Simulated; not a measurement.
# Simulated STM of Ni(100)-c(2x2)-N, hollow site

What would an STM show on Ni(100)-c(2x2)-N, hollow site at several biases?

Program: an electronic-structure code. Level of theory: plane-wave DFT, PBE, built-in PAW, in the first sound run; inputs show where later runs differ. Results are calculated unless marked as measured.

## (1) Starting point

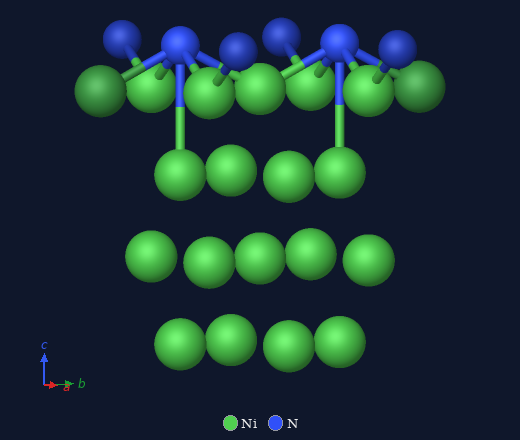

The starting structure, seen from the side, with the c axis up (nickel green, nitrogen blue). Some periodic images of atoms are drawn too.

The cell holds 9 atoms: 8 Ni and 1 N. Its edges and angles: a = 3.520 Å, b = 3.520 Å, c = 23.206 Å, α = 90.0°, β = 90.0°, γ = 90.0°. Vacuum lies along c.

## (2) Relaxation

The structure is relaxed first, because levels and dipoles at a surface follow the positions of the outer atoms.

The input, input.yaml:

```yaml
crystal:
  lattice:
    - [3.52, 0.0, 0.0]
    - [0.0, 3.52, 0.0]
    - [0.0, 0.0, 23.2057429449]
  atoms:
    - { symbol: Ni, position: [0.0, 0.5, 0.366288639], spin: 0.7 }
    - { symbol: Ni, position: [0.5, 0.0, 0.366288639], spin: 0.7 }
    - { symbol: Ni, position: [0.0, 0.0, 0.4421319336], spin: 0.7 }
    - { symbol: Ni, position: [0.5, 0.5, 0.4421319336], spin: 0.7 }
    - { symbol: Ni, position: [0.0, 0.5, 0.5179752283], spin: 0.7 }
    - { symbol: Ni, position: [0.5, 0.0, 0.5179752283], spin: 0.7 }
    - { symbol: Ni, position: [0.0, 0.0, 0.593818523], spin: 0.7 }
    - { symbol: Ni, position: [0.5, 0.5, 0.593818523], spin: 0.7 }
    - { symbol: "N", position: [0.5, 0.0, 0.633711361] }
magnetization:
  spin_polarized: true
kpoints:
  mp_grid: { grid: [8, 8, 1] }
hamiltonian:
  xc: pbe
scf:
  occupations: { method: fermi_dirac, width: 0.1 }
  convergence: { dr2_threshold: 1.0e-08 }
efield:
  axis: 3
  dipole_correction: true
  ramp_position: 0.97
  ramp_width: 0.06
relax:
  f_tol: 0.015
  max_steps: 90
  constraints: [{ sites: [0, 1, 2, 3] }]
output:
  write_potential: true
  write_density: true
  volumetric_format: npy
```

On the command line:

```
$ dft run input.yaml --threads 4 --pin off --max-ram 6144MiB --backend cpu --events-out ev --progress --plain --runs-dir out
```

Numbers of over 12 decimals in the logs are rounded to 6 here.

What it wrote:

```text
Engine: dft, x86_64-unknown-linux-gnu
Pseudopotentials: kind: paw
Pseudopotential: Ni, paw, valence charge 18, recommended cutoff 420 eV (normal), Ni.paw
Pseudopotential: N, paw, valence charge 5, recommended cutoff 420 eV (normal), N.paw
Functional definition: PBE
  parameter kappa = 0.804
  parameter beta = 0.066725
  exchange = pbe_x(kappa = kappa, mu = beta*pi^2/3)
  correlation = pbe_c(beta = beta)
Crystal: 9 atoms, lattice volume = 287.528 Å³
Basis set: ecut = 420 eV, 5601 PW (Γ), exchange–correlation on 48×48×320 points (8 copies of the dense FFT grid, shifted against one another)
Bands: 93, of which v1, the nominal top of the filled ones, is band 75 counted from 1 (74 counted from 0)
Symmetry: 8 space group operations
k-points: 15 of 64
Non-local potential: Ni, projectors of the file, l = 0: 3, l = 1: 2, l = 2: 3, l = 3: 1
Non-local potential: N, projectors of the file, l = 0: 2, l = 1: 2, l = 2: 1
PAW form: soft (Blöchl's): semilocal exchange-correlation on the pseudo side does not see the compensation charge
PAW one-centre angular grid: Ni, 590 points (default); XC on 64 Gauss nodes
PAW one-centre angular grid: N, 110 points (default); XC on 64 Gauss nodes
Initial density: superposition of atomic densities (neutral atoms: chi_scale 0, normalization atom)
Starting moments: Σ|m| = 5.6 μB on 8 of 9 sites
Initial wavefunctions: pseudopotential atomic-orbital guess
Functional: x = pbe(κ = 0.804, μ = 0.219515), c = pbe(β = 0.066725)
SCF iter   1: F=—  HF=-47092.012439 eV  |F-HF|=—  |Δ(HF+E_count)|=         —  Δρ=3.26e-2 (↑2.24e-2 ↓3.26e-2)  dr2=1.01e1  dr2_m=4.91e-1  M=5.986 μB ∫|m|=6.208 μB  β_m=1.00  ethr=3.10e-3  p=-0.000 e·Å  D=-2.85e-6 V/Å  ΔV_dip=0.00 eV  dr2_dipole=1.51e0  V_vac-E_F(+/−)=7.27/7.27 eV  ⟨swp⟩=9.6  Hψ=13642  notcnv=0  defer=68
Mixer restart at iter 1: flushing history
efield: sawtooth ramp at fractional position 0.9700 (set: `efield.ramp_position`, or a place that a band, a saddle search or an elastic batch's reference lends), width 0.0600; the density the first Hamiltonian is built on has a dipole p = -0.000 e·Å; the dipole correction subtracts the counter field D = -2.85e-6 V/Å, which shifts the + side's vacuum level by +0.00 eV against the − side's; the planar-averaged density in the ramp window peaks in size at 2.3e-5 e/Å³
preconditioner: auto → LDOS  [metal: Δε(μ)=0.005 eV  Ē_g=7.384 eV  σ=0.100 eV  W_gap=0.01  n_scr=70 (ndim 8)  ℏωp=20.2 eV  f_vac=0.614  D(μ)=16.79/eV (n_scr^D=168)]
spin=Collinear: LDOS preconditioning applied to the charge; magnetization (m = ρ↑ − ρ↓) channel mixes plain (no charge-response kernel on spin).
SCF iter   2: F=—  HF=-47093.202455 eV  |F-HF|=—  |Δ(HF+E_count)|=    1.19e0  Δρ=1.68e-2 (↑1.68e-2 ↓1.46e-2)  dr2=4.84e0  dr2_m=1.53e-2  M=5.922 μB ∫|m|=6.353 μB  β_m=0.33  ethr=3.10e-3  p=-0.022 e·Å  D=-1.37e-2 V/Å  ΔV_dip=0.32 eV  dr2_dipole=1.06e0  V_vac-E_F(+/−)=6.65/6.34 eV  ⟨swp⟩=2.9  Hψ=4644  notcnv=0  defer=158
density mixer auto → msr1: a metal under ldos (density of states about μ 3.73 of a free-electron gas's, 70 screened modes)
SCF iter   3: F=—  HF=-47096.056126 eV  |F-HF|=—  |Δ(HF+E_count)|=    2.85e0  Δρ=1.16e-2 (↑1.16e-2 ↓9.74e-3)  dr2=2.81e0  dr2_m=2.24e-2  M=5.843 μB ∫|m|=6.363 μB  β_m=0.45  ethr=3.10e-3  p=-0.037 e·Å  D=-2.32e-2 V/Å  ΔV_dip=0.54 eV  dr2_dipole=6.29e-1  V_vac-E_F(+/−)=6.30/5.76 eV  ⟨swp⟩=2.3  Hψ=3195  notcnv=0  defer=151
SCF iter   4: F=—  HF=-47098.189734 eV  |F-HF|=—  |Δ(HF+E_count)|=    2.13e0  Δρ=7.13e-3 (↑6.37e-3 ↓7.13e-3)  dr2=6.22e-1  dr2_m=8.14e-2  M=5.509 μB ∫|m|=6.153 μB  β_m=0.73  ethr=1.89e-3  p=-0.062 e·Å  D=-3.89e-2 V/Å  ΔV_dip=0.90 eV  dr2_dipole=1.50e-1  V_vac-E_F(+/−)=6.07/5.17 eV  ⟨swp⟩=2.5  Hψ=3809  notcnv=0  defer=155
SCF iter   5: F=—  HF=-47098.587792 eV  |F-HF|=—  |Δ(HF+E_count)|=   3.98e-1  Δρ=8.18e-3 (↑5.63e-3 ↓8.18e-3)  dr2=1.81e-1  dr2_m=9.31e-2  M=4.834 μB ∫|m|=5.488 μB  β_m=0.86  ethr=4.18e-4  p=-0.085 e·Å  D=-5.38e-2 V/Å  ΔV_dip=1.25 eV  dr2_dipole=2.25e-2  V_vac-E_F(+/−)=6.18/4.94 eV  ⟨swp⟩=2.3  Hψ=4213  notcnv=0  defer=155
SCF iter   6: F=—  HF=-47098.672241 eV  |F-HF|=—  |Δ(HF+E_count)|=         —  Δρ=1.36e-2 (↑7.24e-3 ↓1.36e-2)  dr2=2.67e-1  dr2_m=2.36e-1  M=4.259 μB ∫|m|=4.840 μB  β_m=0.86  ethr=1.21e-4  p=-0.070 e·Å  D=-4.41e-2 V/Å  ΔV_dip=1.02 eV  dr2_dipole=1.78e-2  V_vac-E_F(+/−)=6.03/5.01 eV  ⟨swp⟩=2.2  Hψ=4455  notcnv=0  defer=158
SCF iter   7: F=—  HF=-47098.665269 eV  |F-HF|=—  |Δ(HF+E_count)|=   6.97e-3  Δρ=7.35e-3 (↑5.66e-3 ↓7.35e-3)  dr2=7.58e-1  dr2_m=6.35e-2  M=4.210 μB ∫|m|=4.697 μB  β_m=0.73  ethr=1.21e-4  p=-0.068 e·Å  D=-4.30e-2 V/Å  ΔV_dip=1.00 eV  dr2_dipole=1.41e-1  V_vac-E_F(+/−)=5.87/4.88 eV  ⟨swp⟩=2.1  Hψ=4475  notcnv=0  defer=163
SCF iter   8: F=—  HF=-47098.634329 eV  |F-HF|=—  |Δ(HF+E_count)|=   3.09e-2  Δρ=4.94e-3 (↑2.81e-3 ↓4.94e-3)  dr2=4.78e-2  dr2_m=3.05e-2  M=3.990 μB ∫|m|=4.494 μB  β_m=0.69  ethr=1.21e-4  p=-0.081 e·Å  D=-5.12e-2 V/Å  ΔV_dip=1.19 eV  dr2_dipole=6.16e-3  V_vac-E_F(+/−)=6.05/4.86 eV  ⟨swp⟩=2.3  Hψ=4295  notcnv=0  defer=163
SCF iter   9: F=—  HF=-47098.628425 eV  |F-HF|=—  |Δ(HF+E_count)|=   5.90e-3  Δρ=1.34e-3 (↑6.08e-4 ↓1.34e-3)  dr2=2.93e-3  dr2_m=1.87e-3  M=3.989 μB ∫|m|=4.512 μB  β_m=0.77  ethr=3.21e-5  p=-0.082 e·Å  D=-5.19e-2 V/Å  ΔV_dip=1.20 eV  dr2_dipole=4.13e-7  V_vac-E_F(+/−)=6.07/4.87 eV  ⟨swp⟩=2.0  Hψ=4210  notcnv=0  defer=163
SCF iter  10: F=—  HF=-47098.629574 eV  |F-HF|=—  |Δ(HF+E_count)|=   1.15e-3  Δρ=6.70e-4 (↑6.70e-4 ↓4.34e-4)  dr2=2.48e-3  dr2_m=1.18e-4  M=4.005 μB ∫|m|=4.528 μB  β_m=0.64  ethr=1.97e-6  p=-0.081 e·Å  D=-5.10e-2 V/Å  ΔV_dip=1.18 eV  dr2_dipole=1.56e-4  V_vac-E_F(+/−)=6.08/4.89 eV  ⟨swp⟩=3.1  Hψ=5990  notcnv=0  defer=168
SCF iter  11: F=—  HF=-47098.629032 eV  |F-HF|=—  |Δ(HF+E_count)|=   5.42e-4  Δρ=3.90e-4 (↑2.94e-4 ↓3.90e-4)  dr2=6.83e-4  dr2_m=5.03e-5  M=4.003 μB ∫|m|=4.527 μB  β_m=0.52  ethr=1.67e-6  p=-0.081 e·Å  D=-5.12e-2 V/Å  ΔV_dip=1.19 eV  dr2_dipole=3.56e-6  V_vac-E_F(+/−)=6.08/4.89 eV  ⟨swp⟩=2.1  Hψ=4261  notcnv=0  defer=168
SCF iter  12: F=—  HF=-47098.628853 eV  |F-HF|=—  |Δ(HF+E_count)|=   1.79e-4  Δρ=6.86e-5 (↑6.86e-5 ↓5.19e-5)  dr2=1.90e-5  dr2_m=6.58e-6  M=4.000 μB ∫|m|=4.524 μB  β_m=0.62  ethr=4.58e-7  p=-0.081 e·Å  D=-5.11e-2 V/Å  ΔV_dip=1.19 eV  dr2_dipole=1.66e-7  V_vac-E_F(+/−)=6.08/4.89 eV  ⟨swp⟩=2.2  Hψ=4056  notcnv=0  defer=168
[...]
SCF iter   3: F=—  HF=-47099.292363 eV  |F-HF|=—  |Δ(HF+E_count)|=   1.18e-6  Δρ=1.70e-4 (↑1.45e-4 ↓1.70e-4)  dr2=9.31e-5  dr2_m=4.16e-6  M=3.879 μB ∫|m|=4.469 μB  β_m=0.50  ethr=1.88e-7  p=-0.018 e·Å  D=-1.12e-2 V/Å  ΔV_dip=0.26 eV  dr2_dipole=1.79e-5  V_vac-E_F(+/−)=5.14/4.88 eV  ⟨swp⟩=1.7  Hψ=2921  notcnv=0  defer=211
SCF iter   4: F=—  HF=-47099.292386 eV  |F-HF|=—  |Δ(HF+E_count)|=   2.32e-5  Δρ=5.61e-5 (↑4.56e-5 ↓5.61e-5)  dr2=1.93e-5  dr2_m=7.91e-7  M=3.880 μB ∫|m|=4.469 μB  β_m=0.44  ethr=6.25e-8  p=-0.018 e·Å  D=-1.11e-2 V/Å  ΔV_dip=0.26 eV  dr2_dipole=1.02e-6  V_vac-E_F(+/−)=5.13/4.88 eV  ⟨swp⟩=2.0  Hψ=3992  notcnv=0  defer=211
SCF iter   5: F=—  HF=-47099.292389 eV  |F-HF|=—  |Δ(HF+E_count)|=   2.50e-6  Δρ=2.65e-5 (↑2.65e-5 ↓1.63e-5)  dr2=2.06e-6  dr2_m=6.14e-7  M=3.880 μB ∫|m|=4.469 μB  β_m=0.64  ethr=1.29e-8  p=-0.018 e·Å  D=-1.10e-2 V/Å  ΔV_dip=0.26 eV  dr2_dipole=3.62e-8  V_vac-E_F(+/−)=5.13/4.88 eV  ⟨swp⟩=2.0  Hψ=4068  notcnv=0  defer=211
SCF iter   6: F=—  HF=-47099.292392 eV  |F-HF|=—  |Δ(HF+E_count)|=   3.39e-6  Δρ=1.82e-5 (↑7.33e-6 ↓1.82e-5)  dr2=9.70e-7  dr2_m=3.55e-7  M=3.881 μB ∫|m|=4.470 μB  β_m=0.82  ethr=1.39e-9  p=-0.017 e·Å  D=-1.10e-2 V/Å  ΔV_dip=0.25 eV  dr2_dipole=1.55e-7  V_vac-E_F(+/−)=5.13/4.88 eV  ⟨swp⟩=2.0  Hψ=4284  notcnv=0  defer=211
SCF iter   7: F=—  HF=-47099.292393 eV  |F-HF|=—  |Δ(HF+E_count)|=   7.53e-7  Δρ=9.87e-6 (↑9.87e-6 ↓4.99e-6)  dr2=5.85e-7  dr2_m=4.94e-8  M=3.881 μB ∫|m|=4.470 μB  β_m=0.76  ethr=6.51e-10  p=-0.017 e·Å  D=-1.10e-2 V/Å  ΔV_dip=0.25 eV  dr2_dipole=1.24e-8  V_vac-E_F(+/−)=5.13/4.88 eV  ⟨swp⟩=2.1  Hψ=4605  notcnv=0  defer=211
SCF iter   8: F=—  HF=-47099.292393 eV  |F-HF|=—  |Δ(HF+E_count)|=   1.74e-7  Δρ=7.51e-6 (↑5.62e-6 ↓7.51e-6)  dr2=2.80e-7  dr2_m=2.12e-8  M=3.881 μB ∫|m|=4.470 μB  β_m=0.61  ethr=3.93e-10  p=-0.017 e·Å  D=-1.10e-2 V/Å  ΔV_dip=0.25 eV  dr2_dipole=6.82e-9  V_vac-E_F(+/−)=5.13/4.87 eV  ⟨swp⟩=2.3  Hψ=4713  notcnv=0  defer=211
SCF iter   9: F=—  HF=-47099.292393 eV  |F-HF|=—  |Δ(HF+E_count)|=   3.82e-8  Δρ=2.74e-6 (↑2.74e-6 ↓1.57e-6)  dr2=1.22e-8  dr2_m=1.06e-8  M=3.881 μB ∫|m|=4.470 μB  β_m=0.80  ethr=1.88e-10  p=-0.017 e·Å  D=-1.10e-2 V/Å  ΔV_dip=0.25 eV  dr2_dipole=3.38e-10  V_vac-E_F(+/−)=5.13/4.87 eV  ⟨swp⟩=2.0  Hψ=3931  notcnv=0  defer=211
SCF iter  10: F=—  HF=-47099.292393 eV  |F-HF|=—  |Δ(HF+E_count)|=   3.53e-8  Δρ=6.58e-7 (↑3.76e-7 ↓6.58e-7)  dr2=3.33e-9  dr2_m=2.39e-10  M=3.881 μB ∫|m|=4.471 μB  β_m=0.69  ethr=8.19e-12  p=-0.017 e·Å  D=-1.10e-2 V/Å  ΔV_dip=0.25 eV  dr2_dipole=2.97e-11  V_vac-E_F(+/−)=5.13/4.87 eV  ⟨swp⟩=2.1  Hψ=4314  notcnv=0  defer=211
SCF iter  11: F=—  HF=-47099.292393 eV  |F-HF|=—  |Δ(HF+E_count)|=   3.35e-9  Δρ=1.26e-6 (↑3.07e-7 ↓1.26e-6)  dr2=1.12e-8  dr2_m=7.10e-10  M=3.881 μB ∫|m|=4.471 μB  β_m=0.63  ethr=2.23e-12  p=-0.017 e·Å  D=-1.10e-2 V/Å  ΔV_dip=0.25 eV  dr2_dipole=2.28e-9  V_vac-E_F(+/−)=5.13/4.87 eV  ⟨swp⟩=2.0  Hψ=3969  notcnv=0  defer=211
SCF iter  12: F=-47099.292393 eV  HF=-47099.292393 eV  |F-HF|=1.65e-9  |Δ(HF+E_count)|=   5.73e-9  Δρ=5.11e-7 (↑1.77e-7 ↓5.11e-7)  dr2=2.39e-9  dr2_m=1.20e-10  M=3.881 μB ∫|m|=4.471 μB  ethr=2.23e-12  p=-0.017 e·Å  D=-1.10e-2 V/Å  ΔV_dip=0.25 eV  dr2_dipole=5.16e-10  V_vac-E_F(+/−)=5.13/4.87 eV  ⟨swp⟩=6.6  Hψ=15836  notcnv=0
SCF 7 converged in 12 iterations: F = -47099.292393 eV  dr2 = 2.39e-9
relax step   7: F+E_penalty+E_count = -47099.29239286 eV  Δ(F+E_penalty+E_count) = -1.495e-4 eV  max|allowed force component| = 7.477e-4 eV/Å  Δτ_max = 0.0085 Å  (12 SCF iters, accepted)
NSCF: frozen V_eff on 15 k-points
the band table was solved once a step of the walk had ended and its energy, with any forces and stress, was formed, with the checks that follow a solve (15093 applications of the Hamiltonian). They found nothing against the state; the energy, forces and stress were not computed again (output.eigenvalues in the input reference)
WARN: The output density's exchange-correlation potential varies sharply where the density is thin. Do not read a vacuum level from v_tot or v_xc, or from such a field of the output density. On a cell that repeats whose density bears no net charge and no dipole along the vacuum's axis use v_es (v_loc + v_h of the components); under efield.dipole_correction with no amplitude use v_es + v_field, which holds any externa [...]
SCF converged after 12 iterations
Magnetization: 3.8812 μB (76.4406 up, 72.5594 down)
Absolute magnetization: 4.5058 μB (∫|ρ↑−ρ↓|, with the PAW one-centre terms)
Spin contamination: 0.1385 ħ² per cell (⟨S²⟩ above its minimum at these occupations)
Per-site moments (μB) at R_I (Å): [(0.760699, 1.026719), (0.745973, 1.026719), (0.660180, 1.015431), (0.660180, 1.015431), (0.677002, 1.015431), (0.565413, 0.954034), (0.014018, 0.752098), (0.014018, 0.752098), (0.015633, 0.752098)]
Free energy (F): -47099.292393 eV
Harris-Foulkes:  -47099.292393 eV  (|F-HF|=1.65e-9)
Internal energy: -47098.875342 eV  (E = F + TS)
E sigma→0 (E₀):  -47099.083868 eV
Entropy (-TS):   -0.417051 eV (-46.339 meV/atom)
Fermi energy:    2.421479 eV
Dipole field:    D = -0.010959 V/Å  (p = -0.017413 e·Å, saw-weighted, corrected)
Work function:   Φ+ = 5.1296 eV   Φ− = 4.8752 eV
Levels:          The Fermi level and band energies are counted from a zero that moves with the ramp; work functions are not
--- Per-component energies (eV) ---
  E_band       = -4569.916484
  E_kinetic    = 2382.116447
  E_local      = -327745.579542  (includes V_loc(G=0)·N_el)
  E_nonlocal   = 5144.152223
  E_hartree    = 160414.993080
  E_xc         = -732.588159
  E_vxc        = -943.087245  (∫ρ·V_xc dr)
  E_paw        = -13173.824082  (= ΣΔE_a)
  E_vpaw       = -4236.957813  (= ΣTr[D̂ρ^β])
  E_aug_tail   = 0.004025  (compensation charges beyond the density's cutoff)
  E_efield     = 0.000095  (sawtooth field / dipole correction)
  E_vefield    = -0.546365  (∫n·V_field dr)
  E_ewald      = 126611.850571
  E_smearing   = -0.417051  (= −TS)
  E_closure    = -0.000000  (closes the sum)
  Σ components = -47099.292393   (vs F -47099.292393, Δ=0.00e0)
--- Forces (eV/Å), atoms counted from 1 ---
  atom   1  Ni     0.00000000    -0.00000000     0.30332689
  atom   2  Ni     0.00000000     0.00000000     0.34557277
  atom   3  Ni    -0.00000000    -0.00000000    -0.32484070
  atom   4  Ni    -0.00000000    -0.00000000    -0.32484070
  atom   5  Ni     0.00000000    -0.00000000     0.00033722
  atom   6  Ni     0.00000000    -0.00000000     0.00074771
  atom   7  Ni    -0.00000000     0.00000000    -0.00032968
  atom   8  Ni     0.00000000    -0.00000000    -0.00032968
  atom   9  N      0.00000000     0.00000000     0.00034971
  max |Σ_I F_I| component: 6.45e-6 eV/Å
--- Band table (eV; the first three rows and the last of 30) ---
  k-point 0 ↑: bands = [... 71 lower, 1.8448, 1.8701, 1.9884, 2.0847, 2.0847, 2.0849, 2.2329, 3.2432, ... 14 higher]
  k-point 1 ↑: bands = [... 71 lower, 1.8023, 1.8563, 1.8628, 1.9485, 2.0617, 2.0839, 2.3710, 3.6347, ... 14 higher]
  k-point 2 ↑: bands = [... 71 lower, 1.6762, 1.7182, 1.7965, 1.8105, 1.8859, 2.4128, 2.7259, 3.5969, ... 14 higher]
  k-point 14 ↓: bands = [... 71 lower, 2.5507, 2.5507, 2.5713, 2.7421, 2.7421, 3.0365, 3.0365, 3.1419, ... 14 higher]
--- Relaxed structure (7 steps of the walk, 7 accepted, 0 SCFs on fresh bases) ---
  F+E_penalty+E_count = -47099.29239286 eV   max|allowed force component| = 7.477e-4 eV/Å
  atoms:
    - { symbol: Ni, position: [0.0, 0.500000, 0.366288639] }
    - { symbol: Ni, position: [0.500000, 0.0, 0.366288639] }
    - { symbol: Ni, position: [0.0, 0.0, 0.442132] }
    - { symbol: Ni, position: [0.500000, 0.500000, 0.442132] }
    - { symbol: Ni, position: [-2.148066103539135e-18, 0.500000, 0.516298] }
    - { symbol: Ni, position: [0.500000, 0, 0.518757] }
    - { symbol: Ni, position: [5.233026471529077e-18, 0, 0.597904] }
    - { symbol: Ni, position: [0.500000, 0.500000, 0.597904] }
    - { symbol: N, position: [0.500000, 0, 0.618422] }
```

Run time: 2.1 min. Hardware: 4 threads of INTEL XEON PLATINUM 8581C at 2.30GHz (Emerald Rapids), shared host; peak memory 1.2 GiB; 7.2 min of CPU time.

The steps of the relaxation:

```
step  energy less that of the first step (eV)  largest force component (eV/Å)
   1                                   0.0000                          2.7422
   2                                  -0.2708                          2.1527
   3                                  -0.6484                          0.3792
   4                                  -0.6607                          0.1493
   5                                  -0.6633                          0.0410
   6                                  -0.6634                          0.0178
   7                                  -0.6635                          0.0007
```

Forces are held to the 8 operations that the run works with; a distortion that breaks them can't arise in this run.

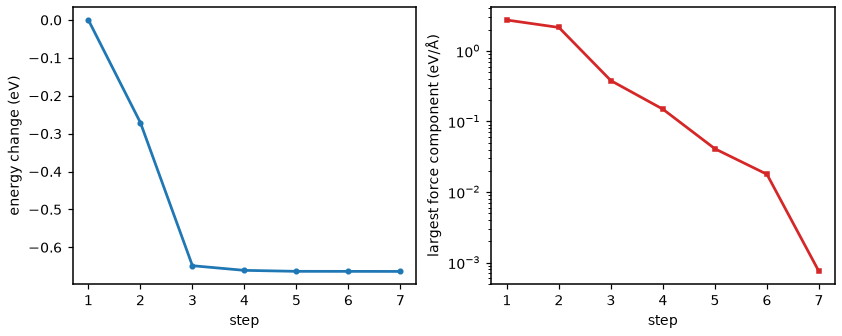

Energy and largest force along the relaxation.

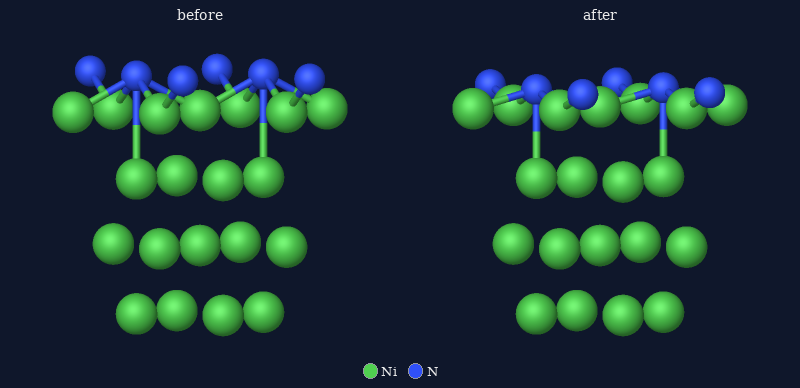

Before and after, at one scale.

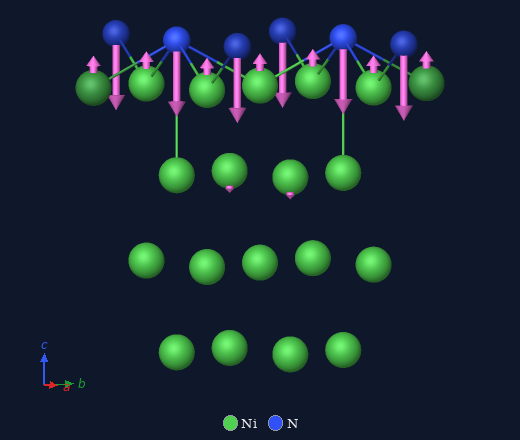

Displacements in the relaxation, exaggerated; the longest in the cell stands for 0.35 Å. Some periodic images of atoms are drawn too.

The atoms that moved most (Å):

```
atom     dx     dy      dz  length
  N9  0.000  0.000  -0.355   0.355
 Ni7  0.000  0.000   0.095   0.095
 Ni8  0.000  0.000   0.095   0.095
 Ni5  0.000  0.000  -0.039   0.039
 Ni6  0.000  0.000   0.018   0.018
```

Numbers from this step:

| Property | Result |
| --- | --- |
| energy at zero smearing | -47099.0839 eV |
| total moment | 3.881 μB |
| work function, upper face | 5.130 eV |
| work function, lower face | 4.875 eV |
| dipole along the normal | -0.01741 e·Å |
| step between the vacuum levels | 0.2544 eV |

Site moment by atom:

```
atom  site moment (μB)
 Ni1             0.761
 Ni2             0.746
 Ni3             0.660
 Ni4             0.660
 Ni5             0.677
 Ni6             0.565
 Ni7             0.014
 Ni8             0.014
  N9             0.016
```

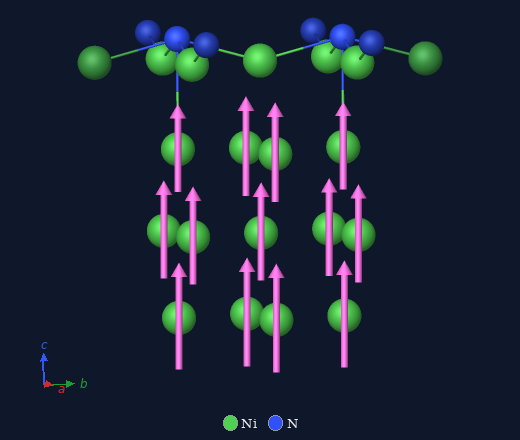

Site moment as arrows, the longest 0.761 μB. Up and down stand for the sign. Arrows give size and sign along the axis of quantisation, drawn up and down the page. Some periodic images of atoms are drawn too.

The relaxation took 7 steps and lowered the energy by 0.66 eV; the largest force on the free atoms ends at 7.5e-4 eV/Å.

The work function of the upper face is 5.13 eV.

(Part 1 of 3 ends here.)

[Logs are printed without paths, hosts, clocks, repeated set-up lines and the standing remarks that a program may print on its own settings, such as how far it seeks lower states.]

[Hosts, paths, dates, database ids (printed as entryN), source tags and the programs' standing remarks are cut or masked in the printed files.]
